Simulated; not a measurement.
# Run report: Sr7CdTi8O23 (charge −1), single-point calculation (part 1 of 3)

- system: Sr7CdTi8O23 (defect cell, 39 atoms in the cell, total charge −1)
- method: DFT, r2SCAN, PAW, plane waves

Figures and captions count atoms from 1; the log counts them from 0 in places.

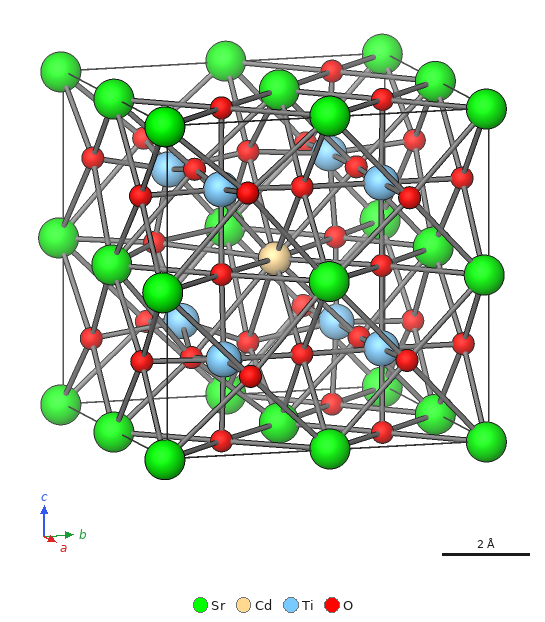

**Figure 1.** The input geometry (ball-and-stick view of the cell of the calculation, seen slightly off an axis). An atom can appear more than once, as a periodic image.

Input
```yaml
crystal:
  lattice:
    - [7.782821, 0.000000, 0.000000]
    - [0.000000, 7.782821, 0.000000]
    - [0.000000, 0.000000, 7.782821]
  atoms:
    - { symbol: Sr, position: [0.994658, 0.994170, 0.996240] }
    - { symbol: Sr, position: [0.990083, 0.988916, 0.497118] }
    - { symbol: Sr, position: [0.992934, 0.508047, 0.000757] }
    - { symbol: Sr, position: [0.985380, 0.508351, 0.502266] }
    - { symbol: Sr, position: [0.508887, 0.992870, 0.999315] }
    - { symbol: Sr, position: [0.508497, 0.986340, 0.501656] }
    - { symbol: Sr, position: [0.509360, 0.507286, 0.999993] }
    - { symbol: Cd, position: [0.497411, 0.497279, 0.492210], spin: 0.333 }
    - { symbol: Ti, position: [0.277125, 0.278125, 0.279346], spin: 0.333 }
    - { symbol: Ti, position: [0.246186, 0.247986, 0.731415], spin: 0.333 }
    - { symbol: Ti, position: [0.250136, 0.769057, 0.246298] }
    - { symbol: Ti, position: [0.249219, 0.746575, 0.753571] }
    - { symbol: Ti, position: [0.769009, 0.250147, 0.246692] }
    - { symbol: Ti, position: [0.745911, 0.249214, 0.754229] }
    - { symbol: Ti, position: [0.748165, 0.747855, 0.249929] }
    - { symbol: Ti, position: [0.747223, 0.746998, 0.747911] }
    - { symbol: O, position: [0.208013, 0.216890, 0.507221] }
    - { symbol: O, position: [0.242625, 0.757858, 0.998749] }
    - { symbol: O, position: [0.247450, 0.767069, 0.501336] }
    - { symbol: O, position: [0.753881, 0.248455, 0.999880] }
    - { symbol: O, position: [0.767750, 0.244072, 0.502315] }
    - { symbol: O, position: [0.753128, 0.749460, 0.998589] }
    - { symbol: O, position: [0.745326, 0.749908, 0.498466] }
    - { symbol: O, position: [0.006888, 0.256415, 0.234742] }
    - { symbol: O, position: [0.009278, 0.247267, 0.786040] }
    - { symbol: O, position: [0.000179, 0.745733, 0.255539] }
    - { symbol: O, position: [0.998146, 0.754416, 0.743229] }
    - { symbol: O, position: [0.494528, 0.238730, 0.207769] }
    - { symbol: O, position: [0.495469, 0.248003, 0.772890] }
    - { symbol: O, position: [0.499011, 0.758735, 0.241791] }
    - { symbol: O, position: [0.497619, 0.750348, 0.753913] }
    - { symbol: O, position: [0.247566, 0.007089, 0.236570] }
    - { symbol: O, position: [0.254543, 0.009581, 0.779463] }
    - { symbol: O, position: [0.247420, 0.494101, 0.199867] }
    - { symbol: O, position: [0.239820, 0.496818, 0.771110] }
    - { symbol: O, position: [0.754488, 0.000024, 0.251333] }
    - { symbol: O, position: [0.746275, 0.998836, 0.747395] }
    - { symbol: O, position: [0.750988, 0.499217, 0.246175] }
    - { symbol: O, position: [0.757697, 0.497985, 0.749709] }
  symmetry: { detect: false }
kpoints:
  mp_grid: { grid: [1, 1, 1], shift: [0.25, 0.25, 0.25] }
hamiltonian:
  xc: r2scan
total_charge: -1
magnetization:
  spin_polarized: true
scf:
  occupations: { method: fermi_dirac, width: 0.01 }
output:
  forces: true
  eigenvalues: true
  populations: true
  charged_corrections: { epsilon: 300 }
  eigenstates: { kpoints: [[0.25, 0.25, 0.25]], e_range: [-6.0, 6.0], localisation: true }
  write_density: true
  write_potential: true
  elf: true
  volumetric_format: npy
```

Launched with:
```bash
dft run in.yaml --threads 4 --pin off --max-ram 61750MiB --runs-dir r --events-out ev --progress --plain
```

The program's output
```
Pseudopotentials: kind: paw
Functional definition: r2SCAN
  parameter k0 = 0.174
  parameter k1 = 0.065
  parameter a1 = 4.9479
  exchange = r2scan_x(k0 = k0, k1 = k1, a1 = a1)
  correlation = r2scan_c
Crystal: 39 atoms, lattice volume = 471.423 Å³
Basis set: ecut = 500 eV, 11981 PW (Γ), exchange–correlation on 240×240×240 points (64 copies of the dense FFT grid, shifted against one another)
Bands: 202, of which v1, the nominal top of the filled ones, is band 163 counted from 1 (162 counted from 0)
Symmetry: 1 space group operations
k-points: 1
Non-local potential: Sr, projectors of the file, l = 0: 3, l = 1: 2, l = 2: 2
Non-local potential: Cd, projectors of the file, l = 0: 3, l = 1: 2, l = 2: 2, l = 3: 1
Non-local potential: Ti, projectors of the file, l = 0: 3, l = 1: 2, l = 2: 3, l = 3: 1
Non-local potential: O, projectors of the file, l = 0: 2, l = 1: 2, l = 2: 1
PAW form: soft (Blöchl's): semilocal exchange-correlation on the pseudo side does not see the compensation charge
PAW frozen core: Sr, regenerated for the run's functional (the file was generated under x = pbe(κ = 0.804, μ = 0.2195149727645171), c = pbe(β = 0.06672455060314922))
PAW frozen core: Cd, regenerated for the run's functional (the file was generated under x = pbe(κ = 0.804, μ = 0.2195149727645171), c = pbe(β = 0.06672455060314922))
PAW frozen core: Ti, regenerated for the run's functional (the file was generated under x = pbe(κ = 0.804, μ = 0.2195149727645171), c = pbe(β = 0.06672455060314922))
PAW frozen core: O, regenerated for the run's functional (the file was generated under x = pbe(κ = 0.804, μ = 0.2195149727645171), c = pbe(β = 0.06672455060314922))
PAW one-centre angular grid: Sr, 302 points (default); XC on 160 Gauss nodes
PAW one-centre angular grid: Cd, 590 points (default); XC on 160 Gauss nodes
PAW one-centre angular grid: Ti, 590 points (default); XC on 160 Gauss nodes
PAW one-centre angular grid: O, 302 points (default); XC on 160 Gauss nodes
Initial density: superposition of atomic densities (chi_scale 0.1, normalization cell, long waves kept (reshape's long-wave potential 0.14 eV rms))
Starting moments: Σ|m| = 0.999 μB on 3 of 39 sites
Initial wavefunctions: pseudopotential atomic-orbital guess
Functional: x = r2scan, c = r2scan; τ floored in thin density (d = 2e-4 eV/Å³)
```
